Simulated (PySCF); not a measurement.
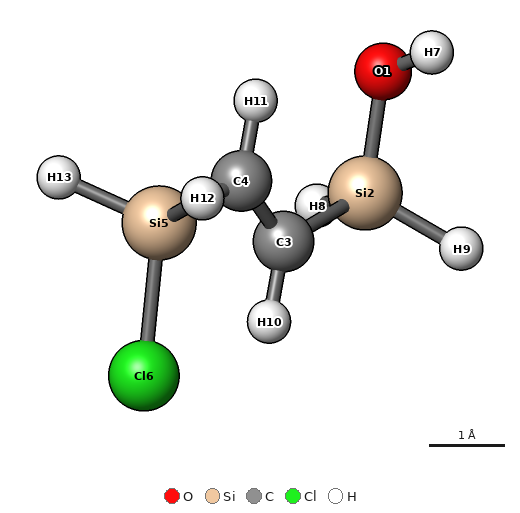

The structure (ball-and-stick view, seen at a tilt; atoms are numbered from 1 in the order of the input).

## C2H7ClOSi2: one change and its effect

System: C2H7ClOSi2.
Method of run 1: GIAO PBE0/6-31G* NMR shielding, non-relativistic, gas phase (PySCF 2.14.0).

The geometry comes from this level: PBE0-D3(BJ)/def2-SVP. Text and figures count atoms from 1; the logs count them from 0 in places.

## The input, run 1
```
{"job": {"kind": "nmr", "xc": "PBE0", "basis": "6-31G*", "pop": true}, "charge": 0, "multiplicity": 1}
O     -2.539475    -0.535052     0.842820
Si    -2.035825     0.505151    -0.360821
C     -0.170485     0.457090    -0.501322
C      0.570409    -0.405860     0.214608
Si     2.428937    -0.522055     0.133782
Cl     3.118040     0.868122    -1.240542
H     -2.462343    -0.213865     1.745415
H     -2.669765     0.034874    -1.623271
H     -2.468814     1.911738    -0.082159
H      0.345427     1.147323    -1.185297
H      0.048606    -1.100340     0.891405
H      3.050277    -0.215701     1.454409
H      2.871382    -1.875614    -0.306208
```

The first line tells a small driver script what to run in PySCF; the rest is the geometry in Å.

Launched with:
```bash
OMP_NUM_THREADS=1 python <driver script> task.json out
```

Hardware: 1 CPU thread, shared host.

## Output (run 1)
```
coarse grid: 12472 points
cycle   1  E = -1194.2114590988  dE =  4.231e-01  |g| = 7.323e-01  |ddm| = 3.218e+00
cycle   2  E = -1194.0863994617  dE =  1.251e-01  |g| = 1.078e+00  |ddm| = 1.502e+00
cycle   3  E = -1194.3227294263  dE = -2.363e-01  |g| = 9.624e-02  |ddm| = 9.631e-01
cycle   4  E = -1194.3245956318  dE = -1.866e-03  |g| = 3.788e-02  |ddm| = 1.301e-01
cycle   5  E = -1194.3249743759  dE = -3.787e-04  |g| = 1.226e-02  |ddm| = 4.756e-02
cycle   6  E = -1194.3250099691  dE = -3.559e-05  |g| = 4.185e-03  |ddm| = 1.299e-02
cycle   7  E = -1194.3250146691  dE = -4.700e-06  |g| = 7.049e-04  |ddm| = 4.252e-03
final grid: 106832 points
cycle   8  E = -1194.2557153795  dE = -1.105e-05  |g| = 6.292e-03  |ddm| = 1.399e-02
cycle   9  E = -1194.2557083944  dE =  6.985e-06  |g| = 8.332e-03  |ddm| = 1.368e-02
cycle  10  E = -1194.2557258877  dE = -1.749e-05  |g| = 6.922e-04  |ddm| = 7.771e-03
cycle  11  E = -1194.2557259861  dE = -9.842e-08  |g| = 1.087e-04  |ddm| = 6.228e-04
cycle  12  E = -1194.2557259888  dE = -2.740e-09  |g| = 3.927e-05  |ddm| = 1.588e-04
cycle  13  E = -1194.2557259892  dE = -3.222e-10  |g| = 2.191e-05  |ddm| = 5.501e-05
converged SCF energy = -1194.2557259892

GIAO shielding tensors (ppm)
atom      isotropic    diamagn.    paramagn.     s11        s22        s33       span
  0 O      324.441     389.553     -65.113    293.704    324.119    355.499     61.795
  1 Si     422.099     881.366    -459.267    373.021    403.050    490.226    117.205
  2 C       44.601     257.937    -213.336    -74.956     29.094    179.667    254.623
  3 C       58.062     257.588    -199.525    -53.649     46.201    181.636    235.285
  4 Si     411.034     881.055    -470.021    350.487    408.300    474.314    123.827
  5 Cl    1040.183    1148.080    -107.897   1014.461   1042.413   1063.674     49.212
  6 H       31.546      29.149       2.397     24.697     26.222     43.719     19.022
  7 H       26.608      28.922      -2.314     23.272     25.231     31.320      8.047
  8 H       26.547      28.968      -2.422     22.923     25.370     31.347      8.424
  9 H       24.787      31.700      -6.912     20.736     23.352     30.274      9.537
 10 H       25.177      32.466      -7.289     22.647     23.591     29.294      6.647
 11 H       26.590      28.184      -1.595     22.816     25.088     31.866      9.050
 12 H       26.556      27.989      -1.434     22.705     25.051     31.911      9.206
```

Run 2 used a changed input.

## The two runs side by side

| quantity | run 1 | run 2 |
| --- | --- | --- |
| outcome | converged | converged |
| total energy (hartree) | −1194.255726 | −1194.408398 |
| HOMO (eV) | −8.05 | −8.20 |
| LUMO (eV) | −0.86 | −1.22 |
| dipole moment (D) | 2.14 | 1.74 |
| shielding of O1 (ppm) | 324.4 | 317.3 |
| shielding of Si2 (ppm) | 422.1 | 369.9 |
| shielding of C3 (ppm) | 44.6 | 24.8 |
| shielding of C4 (ppm) | 58.1 | 37.3 |
| shielding of Si5 (ppm) | 411.0 | 363.2 |
| shielding of Cl6 (ppm) | 1040.2 | 1001.0 |
| shielding of H11 (ppm) | 25.2 | 24.2 |
| SCF iterations | 13 | 14 |
| basis functions | 110 | 228 |
| wall time (shared host) | 18 s | 49 s |

What was changed in the input?

The change (lines with − go, lines with + come):
```diff
-"basis": "6-31G*"
+"basis": "6-311+G(2d,p)"
```

The total energy of run 2 is 95.8 kcal/mol lower, which measures the change of settings and not a stability. The HOMO goes from −8.05 to −8.20 eV. The LUMO goes from −0.86 to −1.22 eV. The dipole moment goes from 2.14 to 1.74 D. Of all shieldings, the largest change is that of Si2, by −52.2 ppm. Diffuse functions give room to the loosely bound empty orbitals, which lowers the LUMO. The SCF takes 14 iterations against 13. The basis functions go from 110 to 228.

## Output (run 2)
```
coarse grid: 12472 points
cycle   1  E = -1194.2798475184  dE =  3.699e-01  |g| = 7.774e-01  |ddm| = 2.972e+00
cycle   2  E = -1194.1150673131  dE =  1.648e-01  |g| = 1.203e+00  |ddm| = 1.325e+00
cycle   3  E = -1194.3898247403  dE = -2.748e-01  |g| = 1.173e-01  |ddm| = 8.804e-01
cycle   4  E = -1194.3920409559  dE = -2.216e-03  |g| = 5.126e-02  |ddm| = 1.322e-01
cycle   5  E = -1194.3926629012  dE = -6.219e-04  |g| = 1.306e-02  |ddm| = 5.391e-02
cycle   6  E = -1194.3926980196  dE = -3.512e-05  |g| = 5.823e-03  |ddm| = 1.379e-02
cycle   7  E = -1194.3927064490  dE = -8.429e-06  |g| = 1.226e-03  |ddm| = 4.699e-03
final grid: 106832 points
cycle   8  E = -1194.4083864267  dE = -3.412e-05  |g| = 7.352e-03  |ddm| = 5.138e-02
cycle   9  E = -1194.4083748632  dE =  1.156e-05  |g| = 1.023e-02  |ddm| = 1.350e-02
cycle  10  E = -1194.4083981246  dE = -2.326e-05  |g| = 9.980e-04  |ddm| = 7.881e-03
cycle  11  E = -1194.4083983022  dE = -1.776e-07  |g| = 2.843e-04  |ddm| = 8.435e-04
cycle  12  E = -1194.4083983214  dE = -1.928e-08  |g| = 1.009e-04  |ddm| = 3.451e-04
cycle  13  E = -1194.4083983239  dE = -2.433e-09  |g| = 3.352e-05  |ddm| = 9.943e-05
cycle  14  E = -1194.4083983241  dE = -2.569e-10  |g| = 7.073e-06  |ddm| = 2.898e-05
converged SCF energy = -1194.4083983241

GIAO shielding tensors (ppm)
atom      isotropic    diamagn.    paramagn.     s11        s22        s33       span
  0 O      317.273     384.788     -67.515    291.545    312.363    347.912     56.368
  1 Si     369.902     877.268    -507.366    322.061    347.109    440.536    118.475
  2 C       24.786     257.896    -233.110   -104.746      6.675    172.430    277.176
  3 C       37.279     258.086    -220.808    -85.906     23.043    174.698    260.604
  4 Si     363.231     878.742    -515.511    306.297    355.640    427.757    121.460
  5 Cl    1000.961    1147.913    -146.952    983.970    999.842   1019.071     35.100
  6 H       31.349      31.011       0.337     24.519     25.820     43.708     19.189
  7 H       26.215      28.123      -1.909     23.068     24.979     30.597      7.529
  8 H       26.036      28.155      -2.119     22.741     24.879     30.489      7.748
  9 H       23.928      32.575      -8.647     18.638     23.292     29.854     11.217
 10 H       24.236      34.049      -9.814     20.336     23.520     28.851      8.515
 11 H       25.947      28.137      -2.190     22.183     24.515     31.143      8.959
 12 H       25.932      27.937      -2.005     22.140     24.500     31.156      9.016
```

Hardware for the timed runs behind this: one thread of Arm Neoverse N1. The machines were shared with other jobs.
